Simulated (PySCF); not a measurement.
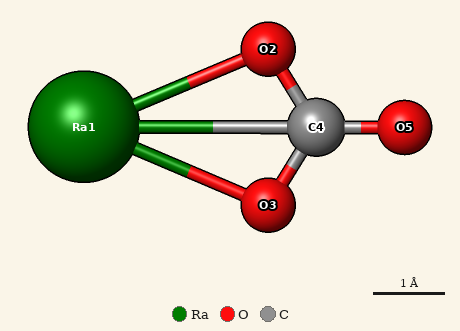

Starting structure of RaCO$_{3}$. Style: ball-and-stick. Shown face on.

All numbers below come from RKS PBE0, Ra CRENBL with ECP78, O def2-SVP, C def2-SVP; non-relativistic Hamiltonian with scalar-relativistic core potentials; density fitting (PySCF 2.14.0).

Input
```
mol = gto.M(atom='''
Ra     0.00000     0.00000    -0.68333
O      1.10000    -0.00000     1.92417
O     -1.10000     0.00000     1.92417
C      0.00000     0.00000     2.60417
O      0.00000     0.00000     3.85417''',
    basis={'Ra': 'CRENBL', 'O': 'def2-SVP', 'C': 'def2-SVP'},
    ecp={'Ra': 'CRENBL'},
    charge=0, spin=0)
mf = dft.RKS(mol, xc='PBE0')
mf.grids.atom_grid = (50, 194)  # f atoms: at least (60, 302), unpruned
mf = mf.density_fit()  # Ra AutoAux, O def2-universal-JKFIT, C def2-universal-JKFIT
mf.conv_tol = 1e-08; mf.max_cycle = 55
mf.kernel(dm0)
# quasi-Newton relaxation in Cartesian coordinates to a largest gradient under 0.00045 Eh/bohr, steps kept in the point group
```

Launched with:
```bash
OMP_NUM_THREADS=2 python run.py
```

Question: Predict the outcome.

Answer: After 7 geometry steps the energy has fallen by 1.482 eV. Largest force component: 4.3 eV/Å at the start, 0.0009 eV/Å at the end. The atom that moves furthest after the best rigid fit is Ra1 (0.37 Å). By element the largest moves are Ra 0.37 Å, O 0.12 Å, C 0.04 Å. Near-neighbour distances that change, for instance: Ra1–O2 2.830 → 2.393 Å, Ra1–C4 3.287 → 2.873 Å, O2–C4 1.293 → 1.346 Å, C4–O5 1.250 → 1.208 Å. Among the angles between lasting bonds that change: O2–Ra1–O3 45.7° → 55.5°, O2–Ra1–C4 22.9° → 27.7°, O2–C4–O3 116.6° → 111.8°.

Final geometry:

```xyz
5

Ra    0.0000    0.0000   -0.3132
O     1.1140    0.0000    1.8049
O    -1.1140    0.0000    1.8049
C     0.0000    0.0000    2.5595
O     0.0000    0.0000    3.7672
```

After the run, drawn alike:

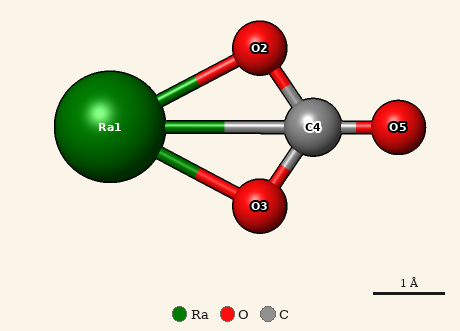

Run time: the PySCF run behind this (5 atoms in its input) took 20 s (wall time) on 2 threads of Arm Neoverse V1. The host was shared with other jobs.
